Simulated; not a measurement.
# As on the N site in AlN: how the atoms around it move

As on the N site in AlN, a crystal with space group F4̄3m: charge state −1, in a supercell of 54 atoms whose total spin moment was set to 1 μB. The atoms were relaxed with r²SCAN.

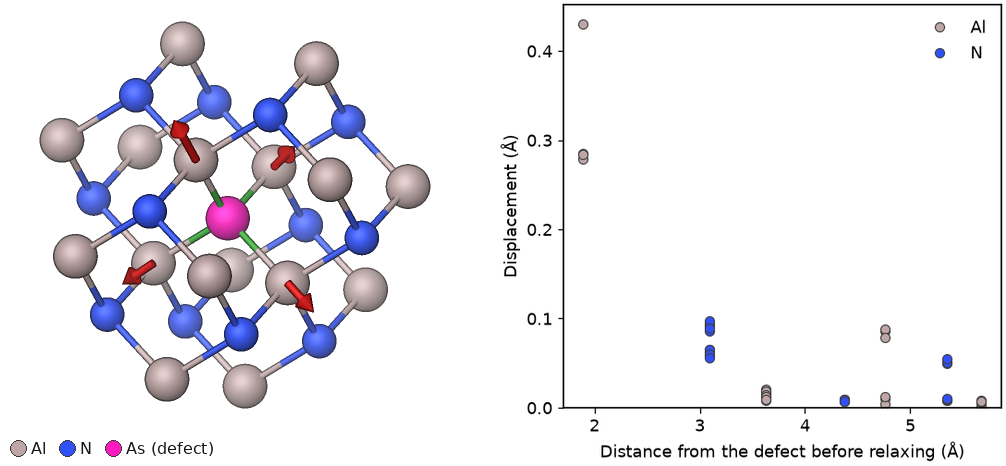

Left: the surroundings of the defect before relaxing, with arrows 3 times as long as the displacements. Right: how far each other atom moves.

The nearest neighbours of the As atom are four Al. Their distance from it grows from 1.89 to 2.21 Å on average. The largest displacement of another atom is 0.43 Å; beyond 4.6 Å, half the shortest distance between a defect and its periodic image, no atom moves by more than 0.09 Å.

The run (relaxation of atoms, r2SCAN, spin-polarised, Al27AsN26, 54 atoms, charge -1, k-mesh 1×1×1, cutoff 500 eV) took 2.4 min on 4 threads of Arm Neoverse V1, shared host.
